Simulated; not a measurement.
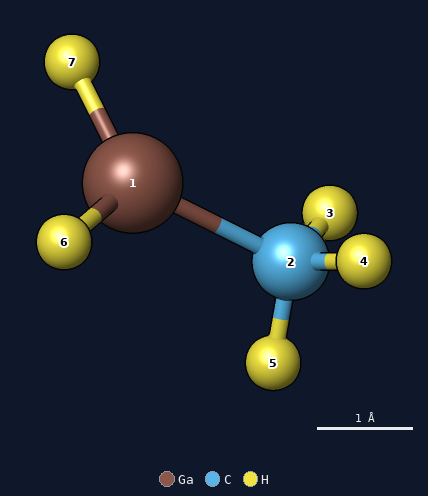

Figure 1. The input geometry (ball-and-stick view, seen at a tilt; atoms are numbered from 1 in the order of the input). Sticks mark near contacts. Bond lengths as drawn: C–Ga 1.98 Å, C–H 1.11 Å and Ga–H 1.59 Å.

**Run report: CH5Ga, nudged elastic band**

CH5Ga, computed with RKS PBE-D4/def2-SVP.

It belongs to a series of runs on one base structure; here: band between the two ends. Figures and captions count atoms from 1; the log counts them from 0 in places.

Log
```
Engine: dft, x86_64-unknown-linux-gnu
Functional definition: PBE
  parameter kappa = 0.804
  parameter beta = 0.06672455060314922
  exchange = pbe_x(kappa = kappa, mu = beta*pi^2/3)
  correlation = pbe_c(beta = beta)
803 factors; their error is unknown
mean field evaluation 1: about -53470.3854 eV, gradient 6.2e1 eV
mean field evaluation 2: about -53454.2480 eV, gradient 9.4e1 eV
mean field evaluation 4: about -53478.6711 eV, gradient 2.8e0 eV
mean field evaluation 8: about -53478.7015 eV, gradient 1.2e-1 eV
mean field evaluation 16: about -53478.6703 eV, gradient 3.1e-5 eV
mean field -53478.67029107 eV, -1965.3048840520 hartree, gradient 3.1e-5 eV, S^2 0.000000; 0 other end points of the search recorded, 0 dependent functions left out
the calculation of the forces begins
reference -53478.67032718 eV, -1965.3048853793 hartree; 21, 21 occupied and 50, 50 virtual orbitals, 803 factors
803 factors; their error is unknown
mean field evaluation 32: about -53478.2540 eV, gradient 2.7e-5 eV
mean field -53478.25402723 eV, -1965.2895866380 hartree, gradient 2.7e-5 eV, S^2 0.000000; 0 other end points of the search recorded, 0 dependent functions left out
[... from here on the field's lines of each further geometry are left out, up to the last ...]
NEB iter   1: max|band force component| = 6.996e0 eV/Å  barrier→ = 5.0187 eV  barrier← = 4.6022 eV  Δτ_max = 0.1971 Å  (294 SCF iters)
NEB iter   2: max|band force component| = 3.236e0 eV/Å  barrier→ = 3.7495 eV  barrier← = 3.3331 eV  Δτ_max = 0.1928 Å  (147 SCF iters)
NEB iter   3: max|band force component| = 1.822e0 eV/Å  barrier→ = 3.1129 eV  barrier← = 2.6964 eV  Δτ_max = 0.1890 Å  (133 SCF iters)
NEB iter   4: max|band force component| = 9.732e-1 eV/Å  barrier→ = 2.6551 eV  barrier← = 2.2386 eV  Δτ_max = 0.2000 Å  (134 SCF iters)
NEB iter   5: max|band force component| = 7.090e-1 eV/Å  barrier→ = 2.2650 eV  barrier← = 1.8485 eV  Δτ_max = 0.2000 Å  (138 SCF iters)
NEB iter   6: max|band force component| = 6.957e-1 eV/Å  barrier→ = 1.9078 eV  barrier← = 1.4913 eV  Δτ_max = 0.0822 Å  (138 SCF iters)
NEB iter   7: max|band force component| = 1.860e0 eV/Å  barrier→ = 1.9620 eV  barrier← = 1.5456 eV  CI = image 2  Δτ_max = 0.2000 Å  (133 SCF iters)
NEB iter   8: max|band force component| = 1.420e0 eV/Å  barrier→ = 2.3185 eV  barrier← = 1.9020 eV  CI = image 2  Δτ_max = 0.2000 Å  (136 SCF iters)
NEB iter   9: max|band force component| = 1.979e0 eV/Å  barrier→ = 2.5199 eV  barrier← = 2.1034 eV  CI = image 2  Δτ_max = 0.0994 Å  (133 SCF iters)
NEB iter  10: max|band force component| = 4.669e-1 eV/Å  barrier→ = 2.4669 eV  barrier← = 2.0504 eV  CI = image 2  Δτ_max = 0.1259 Å  (129 SCF iters)
NEB iter  11: max|band force component| = 1.523e-1 eV/Å  barrier→ = 2.4517 eV  barrier← = 2.0352 eV  CI = image 2  Δτ_max = 0.1081 Å  (128 SCF iters)
NEB iter  12: max|band force component| = 1.226e-1 eV/Å  barrier→ = 2.4472 eV  barrier← = 2.0307 eV  CI = image 2  Δτ_max = 0.0952 Å  (130 SCF iters)
NEB iter  13: max|band force component| = 9.019e-2 eV/Å  barrier→ = 2.4454 eV  barrier← = 2.0290 eV  CI = image 2  Δτ_max = 0.1955 Å  (131 SCF iters)
NEB iter  14: max|band force component| = 5.312e-1 eV/Å  barrier→ = 2.4461 eV  barrier← = 2.0296 eV  CI = image 2  Δτ_max = 0.0971 Å  (129 SCF iters)
NEB iter  15: max|band force component| = 2.100e-1 eV/Å  barrier→ = 2.4442 eV  barrier← = 2.0278 eV  CI = image 2  Δτ_max = 0.1970 Å  (131 SCF iters)
NEB iter  16: max|band force component| = 1.741e-1 eV/Å  barrier→ = 2.4441 eV  barrier← = 2.0276 eV  CI = image 2  Δτ_max = 0.1968 Å  (121 SCF iters)
NEB iter  17: max|band force component| = 3.281e-1 eV/Å  barrier→ = 2.4440 eV  barrier← = 2.0276 eV  CI = image 2  Δτ_max = 0.1002 Å  (110 SCF iters)
NEB iter  18: max|band force component| = 4.337e-1 eV/Å  barrier→ = 2.4440 eV  barrier← = 2.0276 eV  CI = image 2  Δτ_max = 0.2000 Å  (114 SCF iters)
NEB iter  19: max|band force component| = 6.155e-1 eV/Å  barrier→ = 2.4440 eV  barrier← = 2.0276 eV  CI = image 2  Δτ_max = 0.2000 Å  (114 SCF iters)
NEB iter  20: max|band force component| = 8.015e-1 eV/Å  barrier→ = 2.4440 eV  barrier← = 2.0276 eV  CI = image 2  Δτ_max = 0.1994 Å  (97 SCF iters)
NEB iter  21: max|band force component| = 8.700e-1 eV/Å  barrier→ = 2.4440 eV  barrier← = 2.0276 eV  CI = image 2  Δτ_max = 0.1998 Å  (99 SCF iters)
NEB iter  22: max|band force component| = 9.952e-1 eV/Å  barrier→ = 2.4440 eV  barrier← = 2.0276 eV  CI = image 2  Δτ_max = 0.1969 Å  (99 SCF iters)
NEB iter  23: max|band force component| = 8.513e-1 eV/Å  barrier→ = 2.4440 eV  barrier← = 2.0276 eV  CI = image 2  Δτ_max = 0.2000 Å  (105 SCF iters)
NEB iter  24: max|band force component| = 5.304e-1 eV/Å  barrier→ = 2.4440 eV  barrier← = 2.0276 eV  CI = image 2  Δτ_max = 0.2000 Å  (95 SCF iters)
NEB iter  25: max|band force component| = 2.626e-1 eV/Å  barrier→ = 2.4440 eV  barrier← = 2.0276 eV  CI = image 2  Δτ_max = 0.1927 Å  (94 SCF iters)
NEB iter  26: max|band force component| = 3.806e-1 eV/Å  barrier→ = 2.4440 eV  barrier← = 2.0276 eV  CI = image 2  Δτ_max = 0.0895 Å  (94 SCF iters)
NEB iter  27: max|band force component| = 3.656e-1 eV/Å  barrier→ = 2.4440 eV  barrier← = 2.0276 eV  CI = image 2  Δτ_max = 0.0483 Å  (99 SCF iters)
NEB iter  28: max|band force component| = 1.023e-1 eV/Å  barrier→ = 2.4440 eV  barrier← = 2.0276 eV  CI = image 2  Δτ_max = 0.0076 Å  (93 SCF iters)
the calculation of the forces begins
reference -53478.24788719 eV, -1965.2893609958 hartree; 21, 21 occupied and 50, 50 virtual orbitals, 803 factors
803 factors; their error is unknown
mean field evaluation 1120: about -53476.2525 eV, gradient 6.9e-2 eV
mean field -53476.22186319 eV, -1965.2149059870 hartree, gradient 2.8e-5 eV, S^2 0.000000; 1 other end points of the search recorded, 0 dependent functions left out
the calculation of the forces begins
reference -53476.22189640 eV, -1965.2149072075 hartree; 21, 21 occupied and 50, 50 virtual orbitals, 803 factors
NEB iter  29: max|band force component| = 3.687e-2 eV/Å  barrier→ = 2.4440 eV  barrier← = 2.0276 eV  CI = image 2  Δτ_max = 0.0000 Å  (222 SCF iters)
```

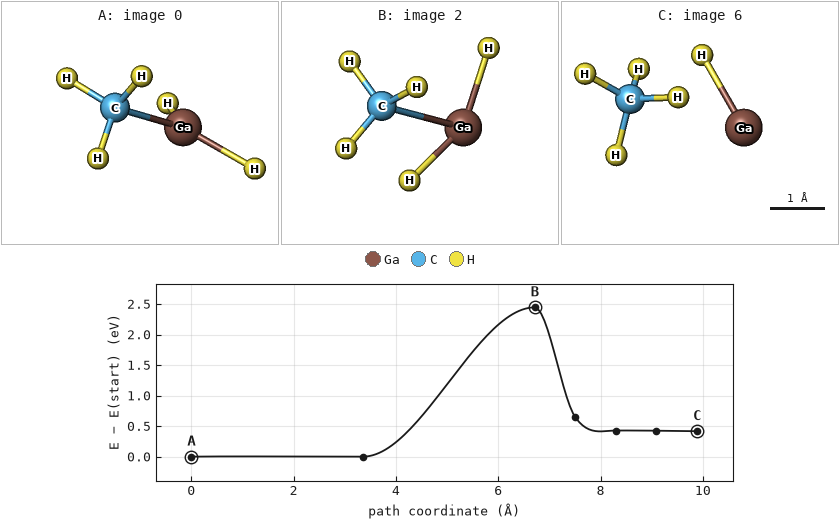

Figure 2. Images of the last band (counted from 0; ball-and-stick, seen at a tilt) above the energy along the path; the line is a cubic interpolation that uses the forces. The highest image is number 2, 2.444 eV above the start and 2.028 eV above the end (the climbing image); the end lies 0.416 eV above the start. The path is 9.89 Å long. The band converged in 29 iterations.

```
Total energy: -53476.31561075 eV, -1965.2183511465 hartree
Atom 0 at     0.391193    -0.053511    -0.538075 Å, force     0.000451     0.000211     0.000895 eV/Å
Atom 1 at     1.177885    -0.016608     1.668088 Å, force    -0.000020    -0.000077    -0.000057 eV/Å
Atom 2 at     0.448421    -0.670808     2.187337 Å, force     0.000052     0.000108    -0.000019 eV/Å
Atom 3 at     2.209314    -0.330877     1.915350 Å, force    -0.000119     0.000116    -0.000016 eV/Å
Atom 4 at     1.027399     1.044629     1.952396 Å, force    -0.000080    -0.000037     0.000029 eV/Å
Atom 5 at     1.800255    -0.456397    -0.010116 Å, force    -0.000321    -0.000186    -0.000587 eV/Å
Atom 6 at    -0.997067     0.483572    -0.037281 Å, force     0.000037    -0.000135    -0.000244 eV/Å
Dipole moment:    -0.018741     0.018854     0.091629 e Å
this run last wrote the band of iteration 29 to [file]
```

The last band as extended XYZ (Å, eV, eV/Å)
```
7
Properties=species:S:1:pos:R:3:forces:R:3 image=0 energy=-53478.75960
Ga    0.5634    0.0419   -0.0048    0.0059   0.0016  -0.0069
C     1.0932   -0.0395    1.8992   -0.0155  -0.0012  -0.0070
H     0.2369   -0.1999    2.5817    0.0003  -0.0001   0.0050
H     1.8277   -0.8587    2.0479    0.0078  -0.0073   0.0029
H     1.6087    0.9013    2.1852    0.0053   0.0079   0.0046
H     1.6746    0.2780   -1.1131    0.0033   0.0003  -0.0010
H    -0.9469   -0.1230   -0.4583   -0.0071  -0.0013   0.0024
7
Properties=species:S:1:pos:R:3:forces:R:3 image=1 energy=-53478.75959
Ga    0.6960    0.0425   -0.0376    0.0090   0.0133   0.0374
C     1.0370   -0.0534    1.9113   -0.0099   0.0046  -0.0313
H     1.4038   -1.0470    2.2341   -0.0001   0.0009  -0.0011
H     1.7532    0.7285    2.2348    0.0023  -0.0018  -0.0004
H     0.0814    0.1461    2.4444    0.0006  -0.0026   0.0002
H     0.5066   -1.2741   -0.9010   -0.0014  -0.0015  -0.0050
H     0.5794    1.4574   -0.7483   -0.0006  -0.0130   0.0003
7
Properties=species:S:1:pos:R:3:forces:R:3 image=2 energy=-53476.31558
Ga    0.3912   -0.0535   -0.5381    0.0005   0.0002   0.0009
C     1.1779   -0.0166    1.6681    0.0000  -0.0001  -0.0001
H     0.4484   -0.6708    2.1873    0.0001   0.0001   0.0000
H     2.2093   -0.3309    1.9154   -0.0001   0.0001   0.0000
H     1.0274    1.0446    1.9524   -0.0001   0.0000   0.0000
H     1.8003   -0.4564   -0.0101   -0.0003  -0.0002  -0.0006
H    -0.9971    0.4836   -0.0373    0.0000  -0.0001  -0.0002
7
Properties=species:S:1:pos:R:3:forces:R:3 image=3 energy=-53478.11456
Ga    0.2510   -0.0796   -0.9282   -0.3102  -0.0085  -0.7835
C     1.3309   -0.0797    1.6147    0.3232  -0.1393  -0.1145
H     0.4925   -0.6653    2.0468    0.1521  -0.0704  -0.3065
H     2.2740   -0.3542    2.1100    0.1695  -0.0076   0.3519
H     1.1145    0.9961    1.7831    0.1295  -0.1307  -0.2969
H     1.6032   -0.3554    0.5204   -0.3890   0.3097   1.0331
H    -1.0087    0.5381   -0.0092   -0.0752   0.0467   0.1165
7
Properties=species:S:1:pos:R:3:forces:R:3 image=4 energy=-53478.33137
Ga   -0.1044    0.1742   -1.2427    0.0009  -0.0006   0.0009
C     1.4953   -0.1045    1.6953   -0.0004  -0.0002  -0.0002
H     0.5780   -0.7002    1.8567   -0.0001  -0.0002   0.0001
H     2.3376   -0.5522    2.2548    0.0000   0.0004  -0.0008
H     1.3231    0.9320    2.0395   -0.0007  -0.0001  -0.0001
H     1.7651   -0.0966    0.6169   -0.0004   0.0002  -0.0004
H    -1.3373    0.3473   -0.0828    0.0008   0.0006   0.0005
7
Properties=species:S:1:pos:R:3:forces:R:3 image=5 energy=-53478.33475
Ga   -0.3172    0.6026   -1.0363   -0.0018   0.0027   0.0020
C     1.5680   -0.1036    1.6318    0.0007   0.0008  -0.0004
H     0.5411   -0.5129    1.5587   -0.0022   0.0055  -0.0031
H     2.1971   -0.8073    2.2083   -0.0039  -0.0035   0.0015
H     1.5375    0.8751    2.1463    0.0041   0.0011   0.0000
H     2.0122    0.0275    0.6249    0.0043  -0.0001   0.0008
H    -1.4813   -0.0813    0.0040   -0.0013  -0.0065  -0.0006
7
Properties=species:S:1:pos:R:3:forces:R:3 image=6 energy=-53478.34314
Ga   -0.4788    0.9308   -0.6956   -0.0007  -0.0004   0.0003
C     1.5950   -0.1200    1.5660    0.0016  -0.0026   0.0029
H     0.5639   -0.4649    1.3385    0.0045   0.0011   0.0017
H     1.9892   -0.7486    2.3874   -0.0040   0.0055  -0.0060
H     1.5870    0.9389    1.8868    0.0004  -0.0068  -0.0034
H     2.2453   -0.2308    0.6776   -0.0023   0.0024   0.0047
H    -1.4442   -0.3054   -0.0228    0.0005   0.0009  -0.0002
```

The run was set up as follows.

Input
```yaml
crystal:
  periodic: [false, false, false]
  atoms:
    - { symbol: Ga, position_ang: [0.563406, 0.041948, -0.004845] }
    - { symbol: C, position_ang: [1.093151, -0.039517, 1.899246] }
    - { symbol: H, position_ang: [0.236872, -0.199882, 2.581666] }
    - { symbol: H, position_ang: [1.82767, -0.858748, 2.047855] }
    - { symbol: H, position_ang: [1.608659, 0.901265, 2.185189] }
    - { symbol: H, position_ang: [1.674593, 0.277951, -1.1131] }
    - { symbol: H, position_ang: [-0.94695, -0.123016, -0.458312] }
basis:
  gaussian: { orbitals: def2-SVP }
hamiltonian:
  xc: pbe
  dispersion: d4
neb:
  order_check: false
  images: 5
  f_tol: 0.05
  max_iterations: 60
  final_atoms:
    - { symbol: Ga, position_ang: [-0.47881154, 0.93082739, -0.69564377] }
    - { symbol: C, position_ang: [1.59504037, -0.11998551, 1.56596673] }
    - { symbol: H, position_ang: [0.56392972, -0.46492221, 1.33845085] }
    - { symbol: H, position_ang: [1.98922693, -0.7485686, 2.38737221] }
    - { symbol: H, position_ang: [1.58696728, 0.93886335, 1.88676134] }
    - { symbol: H, position_ang: [2.24528905, -0.2308349, 0.67759579] }
    - { symbol: H, position_ang: [-1.44424082, -0.30537852, -0.02280415] }
  initial_path:
    images:
      - { positions_ang: [[0.563406, 0.041948, -0.004845], [1.093151, -0.039517, 1.899246], [0.236872, -0.199882, 2.581666], [1.82767, -0.858748, 2.047855], [1.608659, 0.901265, 2.185189], [1.674593, 0.277951, -1.1131], [-0.94695, -0.123016, -0.458312]] }
      - { positions_ang: [[0.3790751, 0.03564317, -0.00605954], [1.19788986, -0.03117678, 1.82105801], [0.29176885, -0.2402703, 2.39454112], [1.94021996, -0.81837828, 2.04247646], [1.62042252, 0.93349814, 2.14124085], [1.70636175, 0.18717734, -0.68102802], [-1.07833705, -0.06649229, -0.57452988]] }
      - { positions_ang: [[0.19474421, 0.02933834, -0.00727407], [1.30262873, -0.02283655, 1.74287001], [0.34666569, -0.2806586, 2.20741623], [2.05276993, -0.77800856, 2.03709793], [1.63218603, 0.96573127, 2.09729271], [1.7381305, 0.09640369, -0.24895605], [-1.20972409, -0.00996859, -0.69074776]] }
      - { positions_ang: [[0.01041331, 0.0230335, -0.00848861], [1.40736759, -0.01449633, 1.66468202], [0.40156254, -0.32104689, 2.02029135], [2.16531989, -0.73763884, 2.03171939], [1.64394955, 0.99796441, 2.05334456], [1.76989925, 0.00563003, 0.18311593], [-1.34111114, 0.04655512, -0.80696564]] }
      - { positions_ang: [[-0.15266164, 0.32563146, -0.23754033], [1.46992519, -0.04965939, 1.63177692], [0.45568493, -0.36900533, 1.79301118], [2.10662224, -0.74128209, 2.15027033], [1.62495546, 0.97826406, 1.99781682], [1.92836252, -0.07319161, 0.34794255], [-1.3754877, -0.07075609, -0.54557848]] }
      - { positions_ang: [[-0.31573659, 0.62822943, -0.46659205], [1.53248278, -0.08482245, 1.59887183], [0.50980733, -0.41696377, 1.56573101], [2.04792459, -0.74492534, 2.26882127], [1.60596137, 0.9585637, 1.94228908], [2.08682578, -0.15201326, 0.51276917], [-1.40986426, -0.1880673, -0.28419132]] }
      - { positions_ang: [[-0.47881154, 0.93082739, -0.69564377], [1.59504037, -0.11998551, 1.56596673], [0.56392972, -0.46492221, 1.33845085], [1.98922693, -0.7485686, 2.38737221], [1.58696728, 0.93886335, 1.88676134], [2.24528905, -0.2308349, 0.67759579], [-1.44424082, -0.30537852, -0.02280415]] }
```

Launched with:
```bash
dft run input.yaml --threads 1 --pin off --max-ram 2048MiB --backend cpu --events-out ev --progress --plain --runs-dir out
```

Key numbers

- outcome: converged
- highest image above the start: 2.444 eV
- highest image above the end: 2.028 eV
- hardware: 1 thread of Intel Xeon (Sapphire Rapids), 32 GiB of memory available, shared host
- wall time: 2.3 min
- peak memory: 0.15 GiB

Notes

Whether the highest image is a saddle point, and of what order, was not checked.
